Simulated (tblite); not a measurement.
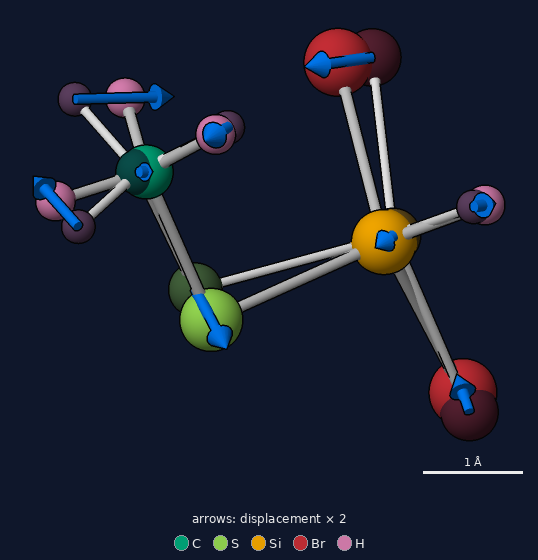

A relaxation of CH4Br2SSi. The starting structure is drawn faded, the final one solid; blue arrows show the displacements, magnified 2 times. The two geometries are superimposed by the best rigid fit.

The picture is a ball-and-stick view, seen from a free direction.

Method: tblite, GFN2-xTB geometry optimisation, gas phase. 

**What did the optimiser do to the structure, and how much energy did it gain?**

The energy falls by 22.1 kJ/mol in 63 geometry steps. An H atom moves most after the best rigid fit: 0.59 Å. By element the largest moves are H 0.59 Å, S 0.52 Å, Br 0.43 Å, Si 0.15 Å, C 0.11 Å. Near-neighbour distances that change, for instance: Br–Si 2.253 → 2.204 Å, S–Si 2.177 → 2.131 Å, H–Si 1.474 → 1.447 Å, C–H 1.113 → 1.087 Å. Among the angles between lasting bonds that change: C–S–Si 109.1° → 100.3°, Br–Si–H 111.6° → 106.4°, S–Si–H 108.8° → 113.3°. Among other motions, groups turn about C–S by about 40°, S–Si by about 25°. The run took 0.44 s on 1 thread of Arm Neoverse V1 (shared host).
